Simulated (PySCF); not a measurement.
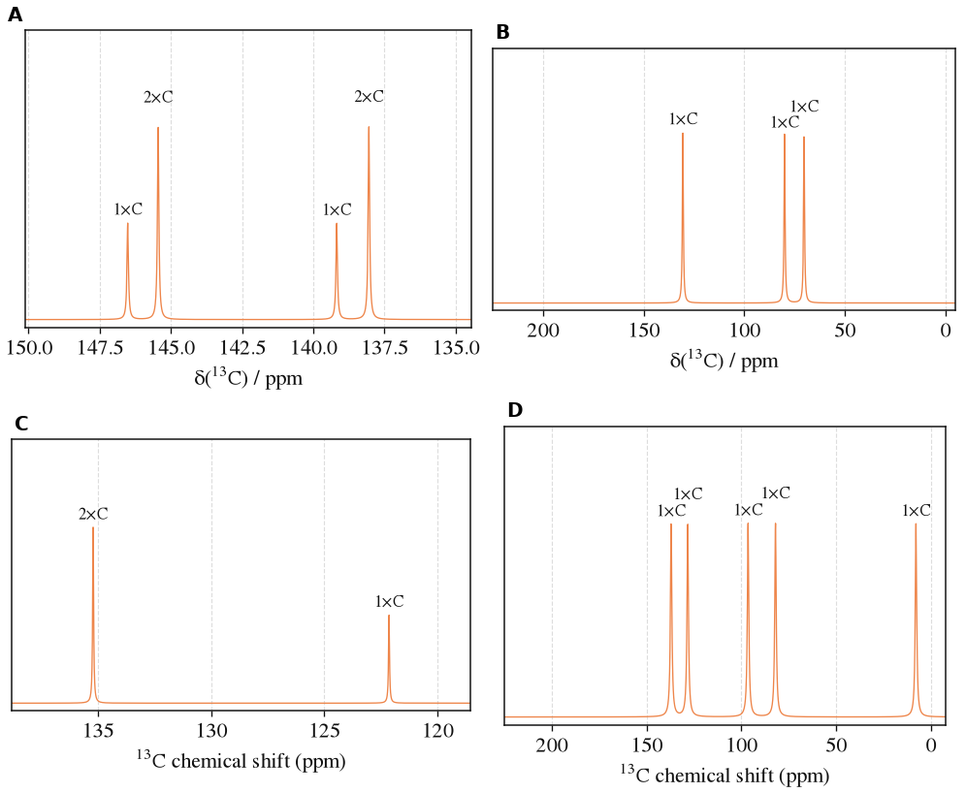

GIAO shifts, WP04/pcSseg-2 (IEF-PCM chloroform), PySCF 2.14.0, at a PBE0-D3(BJ)/def2-TZVP geometry (no frequency check), against TMS for ¹³C computed at the same level. fully decoupled, line heights follow the number of nuclei, widths are arbitrary (no quadrupolar broadening); values of one conformer, averaged over methyl-type rotors and exact or near symmetry.

### Assign the panels.
1. C₆H₈Ge, SMILES [GeH3][c]1ccccc1, singlet
2. C₅H₆, SMILES C=CC#CC
3. C₃HF₃, SMILES C#CC(F)(F)F
4. C₃F₈, SMILES FC(F)(F)C(F)(F)C(F)(F)F

A: 1 (146.5 (1 C), 145.4 (2 C), 139.2 (1 C), 138.0 (2 C) ppm)
B: 3 (130.5 (1 C), 79.9 (1 C), 70.2 (1 C) ppm)
C: 4 (135.2 (2 C), 122.1 (1 C) ppm)
D: 2 (137.0 (1 C), 128.2 (1 C), 96.4 (1 C), 81.9 (1 C), 7.8 (1 C) ppm)

Caveats, for all or some of the runs: relativity, spin-orbit coupling included, is left out, which matters for Ge nuclei and their neighbours.

Timing: 4 timed runs behind this (WP04/pcSseg-2 NMR shielding; inputs of 7 to 15 atoms) needed 49 s to 2.2 min of wall time each, on 2 threads of AMD EPYC or Intel Xeon at 2.5 GHz. The hosts were shared with other jobs.
